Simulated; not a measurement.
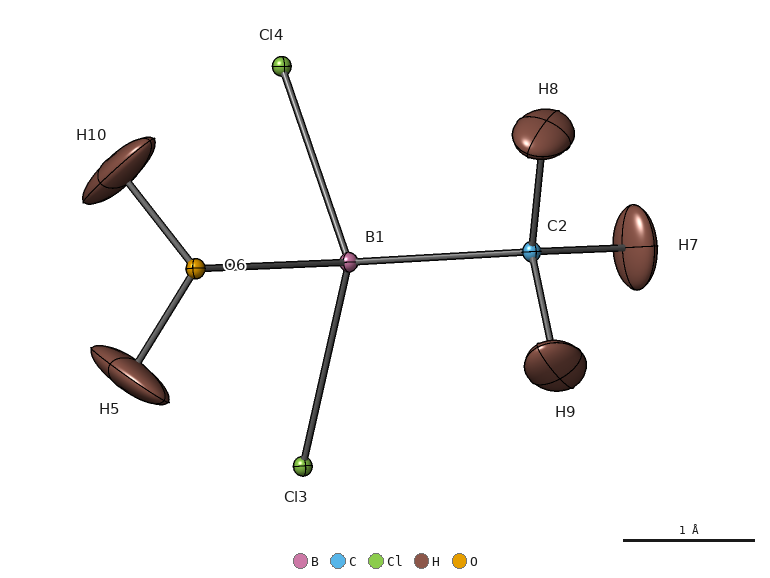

Displacement ellipsoids at the 50 % level, from the internal vibrations of the free molecule (harmonic, no overall translation or rotation; no half-axis is drawn under 0.075 Å). Vibrations computed with RKS PBE0-D4/def2-TZVP. Temperature: 100 K.

Give the displacement parameters, one line for each set of equivalent atoms.

```json
{"atom": "B1", "U_eq (Å²)": "0.0022", "rms amplitudes (Å)": "0.043, 0.045, 0.051"}
{"atom": "C2", "U_eq (Å²)": "0.0022", "rms amplitudes (Å)": "0.042, 0.047, 0.051"}
{"atom": "Cl3, Cl4", "U_eq (Å²)": "0.00070", "rms amplitudes (Å)": "0.021, 0.025, 0.032"}
{"atom": "H5, H10", "U_eq (Å²)": "0.0390", "rms amplitudes (Å)": "0.078, 0.158, 0.293"}
{"atom": "O6", "U_eq (Å²)": "0.0023", "rms amplitudes (Å)": "0.041, 0.050, 0.050"}
{"atom": "H7", "U_eq (Å²)": "0.0243", "rms amplitudes (Å)": "0.081, 0.148, 0.211"}
{"atom": "H8, H9", "U_eq (Å²)": "0.0226", "rms amplitudes (Å)": "0.085, 0.146, 0.198"}
```

Cost: the PBE0-D4/def2-TZVP vibrational analysis behind this (10 atoms in its input) took 6.5 min on 4 threads of Intel Xeon at 2.5 GHz. The command was `dft run in.yaml --threads 4 --pin off --events-out ev --progress --plain --max-ram 9574MiB`. The host was shared, and the program was a development build.
